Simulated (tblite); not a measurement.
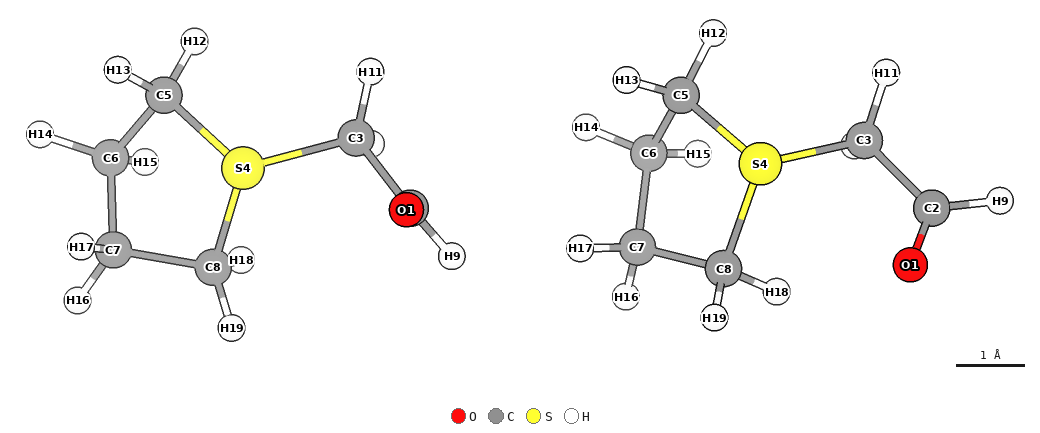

Two geometries of C$_{6}$H$_{11}$OS (charge +1), drawn at one scale. One is the start of a relaxation, the other its converged end. Style: ball-and-stick. Shown at a tilt.

The calculation used GFN2-xTB geometry optimisation, gas phase in tblite. 

> Which of the two is the end point?

The right one is the relaxed one. After 103 geometry steps the energy has fallen by 25.6 kcal/mol. The largest move after the best rigid fit is that of the O atom, 1.20 Å. Largest moves by element: O 1.20 Å, H 1.07 Å, C 0.57 Å, S 0.41 Å. Some distances before and after: C–S 1.759 → 1.832 Å, C–S 1.777 → 1.837 Å, C–O 1.234 → 1.194 Å, C–H 1.127 → 1.089 Å. Among the angles between lasting bonds that change: C–S–C 113.9° → 100.3°, S–C–C 97.2° → 106.5°, C–S–C 110.3° → 101.6°. Among other motions, torsion angles change about C–C by about 70°, C–S by about 35°, C–S by about 30°. The run took 0.76 s on 1 thread of Arm Neoverse V1, on a shared host.
